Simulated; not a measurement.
# ScAlN₂: crystal structure

ScAlN₂ in the tetragonal space group P4/mmm, a = 3.046 Å and c = 4.319 Å. The picture shows the structure after relaxing cell and atoms with r²SCAN.

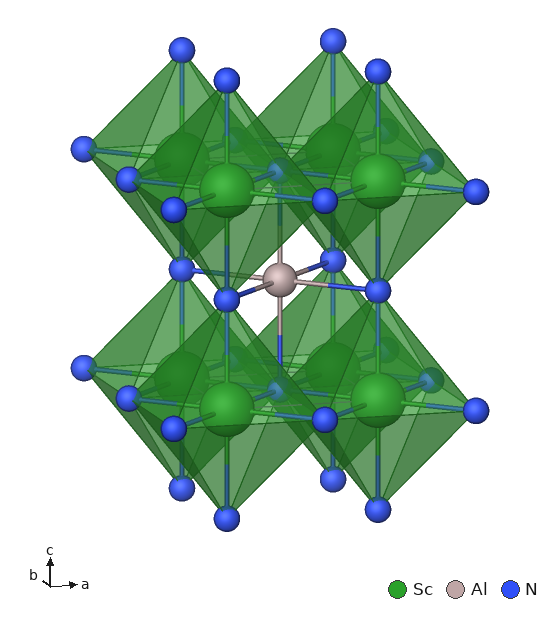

The Sc atoms sit inside the shaded polyhedra. The frame is the conventional cell. Atoms beyond the cell are drawn where they complete the neighbours of those inside.

Each Sc has six N neighbours, 2.15–2.16 Å away, at the corners of a regular octahedron. Each Al has six N neighbours, 2.15–2.16 Å away, at the corners of a regular octahedron. The ScN₆ octahedra share edges and corners with one another. The AlN₆ octahedra share edges and corners with one another. Taken together, the bonds run through the whole crystal in three dimensions.

The conventional cell holds 1 formula unit in 40.1 Å³, which makes a density of 4.14 g/cm³. The structure was constructed for the calculation and doesn't come from an experiment.

Measured cost: 12 s on 4 threads of Intel Xeon at 2.50GHz (Skylake/Cascade Lake), shared host (cell relaxation, r2SCAN, ScAlN2, 4 atoms, k-mesh 8×8×6, cutoff 600 eV).
